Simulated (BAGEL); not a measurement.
# C3H2FO− (SMILES [O-]C1=C(F)C1): RI-MP2/cc-pVDZ (density fitting with qzvpp-jkfit)

What is the energy change on altering one bond length of C3H2FO− at RI-MP2/cc-pVDZ (density fitting with qzvpp-jkfit)? 

Program for the calculation: BAGEL 1.2.2.

1 further run of the same task is left out (set aside as unsound or not needed).

**1. The system as given**

C3H2FO− has 7 atoms, charge -1, and is taken as a singlet. SMILES: `[O-]C1=C(F)C1`. The shape is that of a GFN2-xTB optimisation.

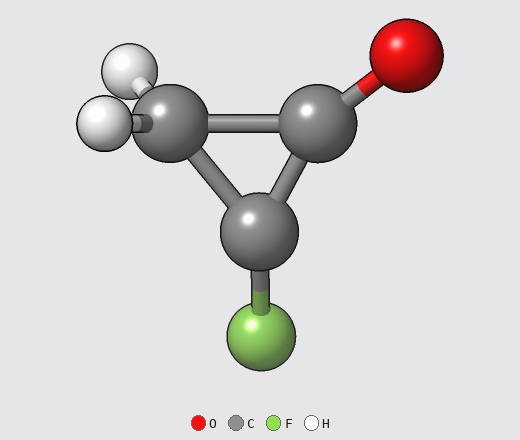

Viewed from a chosen angle; oxygen red, carbon grey, fluorine green, hydrogen white.

**2. The energy at RI-MP2/cc-pVDZ (density fitting with qzvpp-jkfit)**

Contents of input.json:

```json
{ "bagel" : [

{
  "title" : "molecule",
  "basis" : "cc-pvdz.json",
  "df_basis" : "qzvpp-jkfit",
  "angstrom" : "true",
  "geometry" : [
    { "atom" : "O", "xyz" : [      -0.088150,      -1.939680,       0.917820 ] },
    { "atom" : "C", "xyz" : [      -0.179940,      -0.866720,       0.308840 ] },
    { "atom" : "C", "xyz" : [      -0.805360,       0.110490,      -0.330910 ] },
    { "atom" : "F", "xyz" : [      -1.518170,       0.408720,      -1.504210 ] },
    { "atom" : "C", "xyz" : [       0.544100,       0.504660,       0.155550 ] },
    { "atom" : "H", "xyz" : [       0.617470,       1.259410,       0.946190 ] },
    { "atom" : "H", "xyz" : [       1.430040,       0.523130,      -0.493280 ] }
  ]
},

{ "title" : "hf", "charge" : -1 },

{ "title" : "mp2", "charge" : -1, "ncore" : 5 }

]}
```

The basis set cc-pVDZ is read from a file made from the Basis Set Exchange's data (not shown).

Command:

```console
$ BAGEL_NUM_THREADS=1 BAGEL input.json > input.out
```

Log:

```text
* using 1 threads per process

  ===============================================================
  ===============================================================

  *** Geometry ***

  { "atom" : "O", "xyz" : [     -0.166579,     -3.665464,      1.734428 ] },
  { "atom" : "C", "xyz" : [     -0.340037,     -1.637863,      0.583623 ] },
  { "atom" : "C", "xyz" : [     -1.521910,      0.208796,     -0.625329 ] },
  { "atom" : "F", "xyz" : [     -2.868926,      0.772369,     -2.842545 ] },
  { "atom" : "C", "xyz" : [      1.028200,      0.953669,      0.293947 ] },
  { "atom" : "H", "xyz" : [      1.166849,      2.379940,      1.788040 ] },
  { "atom" : "H", "xyz" : [      2.702384,      0.988572,     -0.932164 ] },

  Number of auxiliary basis functions:      415

  Since a DF basis is specified, we compute 2- and 3-index integrals:
    o Being stored without compression. Storage requirement is 0.021 GB

  Number of basis functions:       80
  Number of electrons      :       37

    * METHOD: MOLECULE                             0.31

  *** RHF ***

  === Nuclear Repulsion ===
   149.4653144007

      * DIIS with orbital gradients will be used.

  === RHF iteration (cc-pvdz.json) ===
      0       -288.70694927          0.01644299           0.06
      1       -288.85999349          0.01204965           0.06
      2       -288.95355728          0.00234615           0.06
      3       -288.95749291          0.00096107           0.06
      4       -288.95836635          0.00025710           0.06
      5       -288.95850481          0.00014190           0.06
      6       -288.95853629          0.00007303           0.06
      7       -288.95854977          0.00002076           0.06
      8       -288.95855068          0.00000796           0.06
      9       -288.95855077          0.00000390           0.06
     10       -288.95855079          0.00000108           0.06
     11       -288.95855080          0.00000059           0.06
     12       -288.95855080          0.00000015           0.06
     13       -288.95855080          0.00000008           0.06
     14       -288.95855080          0.00000004           0.06
     15       -288.95855080          0.00000001           0.06
     16       -288.95855080          0.00000001           0.06
    * SCF iteration converged.

    * Permanent dipole moment:
           (   -0.086501,    -0.779936,     0.599823) a.u.

    * METHOD: HF                                   1.22

  *** RHF ***

  === Nuclear Repulsion ===
   149.4653144007

      * DIIS with orbital gradients will be used.

  === RHF iteration (cc-pvdz.json) ===
      0       -288.95855080          0.00000000           0.06
    * SCF iteration converged.

    * Permanent dipole moment:
           (   -0.086501,    -0.779935,     0.599823) a.u.

  === DF-MP2 calculation ===

    * freezing 5 orbitals
    * 3-index integral transformation done
    * assembly done

      MP2 correlation energy:   -0.7719793084      0.06

      MP2 total energy:       -289.7305301047

    * METHOD: MP2                                  0.19

  ===============================================================
```

It took 1.9 s on 1 thread of Arm Neoverse N1, shared host; peak memory 0.096 GiB.

**3. The distorted shape, same level**

Contents of calc.json:

```json
{ "bagel": [

{
  "title": "molecule",
  "basis": "cc-pvdz.json",
  "df_basis": "qzvpp-jkfit",
  "angstrom": true,
  "geometry": [
    { "atom": "O", "xyz": [   -0.099153,   -2.052867,    0.799250 ] },
    { "atom": "C", "xyz": [   -0.190943,   -0.979907,    0.190270 ] },
    { "atom": "C", "xyz": [   -0.816363,   -0.002697,   -0.449480 ] },
    { "atom": "F", "xyz": [   -1.529173,    0.295533,   -1.622780 ] },
    { "atom": "C", "xyz": [    0.533097,    0.391473,    0.036980 ] },
    { "atom": "H", "xyz": [    0.617470,    1.259410,    0.946190 ] },
    { "atom": "H", "xyz": [    1.419037,    0.409943,   -0.611850 ] }
  ]
},
{ "title": "hf", "charge": -1 },
{ "title": "mp2", "charge": -1, "ncore": 5 }

]}
```

The basis set cc-pVDZ is read from a file made from the Basis Set Exchange's data (not shown).

Command:

```console
$ BAGEL_NUM_THREADS=1 BAGEL calc.json > calc.out
```

Log:

```text
* using 1 threads per process

  ===============================================================
  ===============================================================

  *** Geometry ***

  { "atom" : "O", "xyz" : [     -0.187372,     -3.879356,      1.510364 ] },
  { "atom" : "C", "xyz" : [     -0.360830,     -1.851756,      0.359558 ] },
  { "atom" : "C", "xyz" : [     -1.542702,     -0.005097,     -0.849394 ] },
  { "atom" : "F", "xyz" : [     -2.889718,      0.558476,     -3.066610 ] },
  { "atom" : "C", "xyz" : [      1.007407,      0.739777,      0.069882 ] },
  { "atom" : "H", "xyz" : [      1.166849,      2.379940,      1.788040 ] },
  { "atom" : "H", "xyz" : [      2.681591,      0.774680,     -1.156229 ] },

  Number of auxiliary basis functions:      415

  Since a DF basis is specified, we compute 2- and 3-index integrals:
    o Being stored without compression. Storage requirement is 0.021 GB

  Number of basis functions:       80
  Number of electrons      :       37

    * METHOD: MOLECULE                             0.27

  *** RHF ***

  === Nuclear Repulsion ===
   148.8156472593

      * DIIS with orbital gradients will be used.

  === RHF iteration (cc-pvdz.json) ===
      0       -288.69401545          0.01616245           0.06
      1       -288.84680046          0.01213129           0.06
      2       -288.94268314          0.00232590           0.06
      3       -288.94673105          0.00097727           0.06
      4       -288.94765487          0.00026309           0.06
      5       -288.94780009          0.00013930           0.06
      6       -288.94783045          0.00007270           0.06
      7       -288.94784332          0.00002009           0.06
      8       -288.94784421          0.00000744           0.06
      9       -288.94784430          0.00000385           0.06
     10       -288.94784432          0.00000098           0.06
     11       -288.94784432          0.00000055           0.06
     12       -288.94784432          0.00000015           0.06
     13       -288.94784432          0.00000007           0.06
     14       -288.94784432          0.00000004           0.06
     15       -288.94784432          0.00000001           0.06
     16       -288.94784432          0.00000001           0.06
    * SCF iteration converged.

    * Permanent dipole moment:
           (   -0.030055,    -0.652349,     0.718854) a.u.

    * METHOD: HF                                   1.22

  *** RHF ***

  === Nuclear Repulsion ===
   148.8156472593

      * DIIS with orbital gradients will be used.

  === RHF iteration (cc-pvdz.json) ===
      0       -288.94784432          0.00000000           0.06
    * SCF iteration converged.

    * Permanent dipole moment:
           (   -0.030056,    -0.652349,     0.718854) a.u.

  === DF-MP2 calculation ===

    * freezing 5 orbitals
    * 3-index integral transformation done
    * assembly done

      MP2 correlation energy:   -0.7746069959      0.06

      MP2 total energy:       -289.7224513147

    * METHOD: MP2                                  0.20

  ===============================================================
```

It took 1.9 s on 1 thread of Arm Neoverse N1, shared host; peak memory 0.097 GiB.

**4. Outcome**

Level: RI-MP2/cc-pVDZ (density fitting with qzvpp-jkfit), 5 core orbitals frozen.

| quantity | value |
| --- | --- |
| first shape: total energy | -289.73053 Eh |
| first shape: correlation energy (5 core orbitals frozen) | -772.0 mEh |
| distorted shape: total energy | -289.72245 Eh |
| distorted shape: correlation energy (5 core orbitals frozen) | -774.6 mEh |
| energy change with the C5–H6 bond stretched from 1.096 to 1.260 Å | 0.220 eV |

**Reading.** With the C5–H6 bond stretched from 1.096 to 1.260 Å the energy rises by 0.22 eV (21.2 kJ/mol). The first shape isn't relaxed at this level, so the change isn't measured from a minimum.
